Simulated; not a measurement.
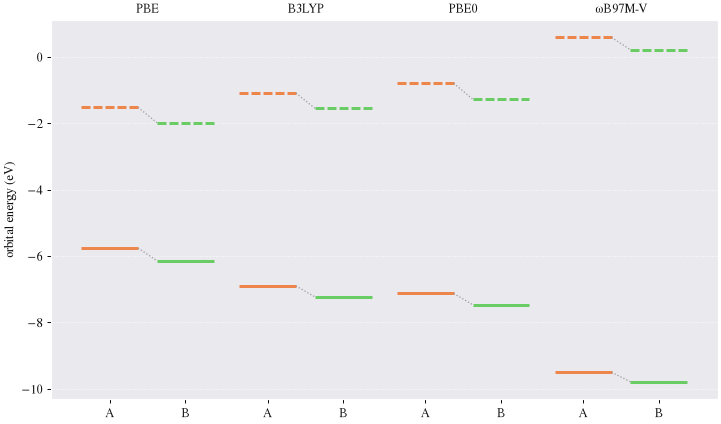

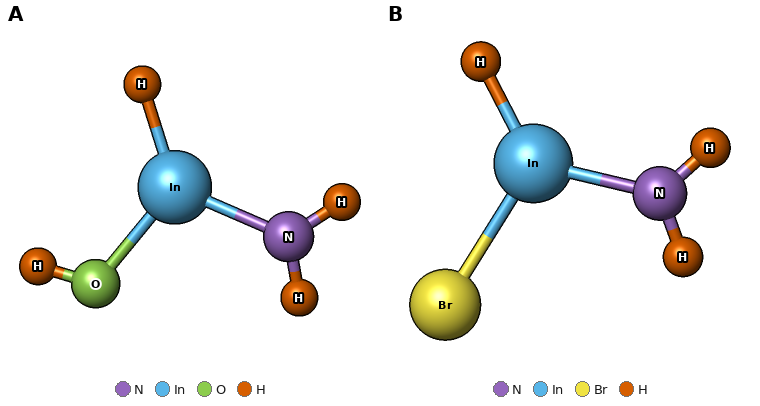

One change: A, InNH₄O (SMILES [NH2][InH][OH]), becomes B, InNH₃Br (SMILES [NH2][InH][Br]). OH on In is replaced by Br. HOMO (solid) and LUMO (dashed) computed in def2-TZVPP at PBE0-D4/def2-TZVP geometries, both minima by their frequencies, gas phase. Empty levels above zero depend strongly on the basis.

Question: What does the change do to HOMO and LUMO?

Answer: PBE: the HOMO falls by 0.38 eV, the LUMO falls by 0.46 eV, and the separation goes from 4.24 to 4.16 eV. B3LYP: the HOMO falls by 0.33 eV, the LUMO falls by 0.46 eV, and the separation goes from 5.81 to 5.68 eV. PBE0: the HOMO falls by 0.34 eV, the LUMO falls by 0.48 eV, and the separation goes from 6.33 to 6.19 eV. ωB97M-V: the HOMO falls by 0.29 eV, the LUMO falls by 0.37 eV, and the separation goes from 10.09 to 10.00 eV.

Question: Do the functionals agree on the effect?

Answer: They agree on the direction for both levels; the HOMO shift lies between −0.38 and −0.29 eV and the LUMO shift between −0.48 and −0.37 eV, while the separations themselves differ by up to 5.8 eV between functionals.

Caveats: core potentials past krypton; spin-orbit coupling is left out, and with In it can shift these values.
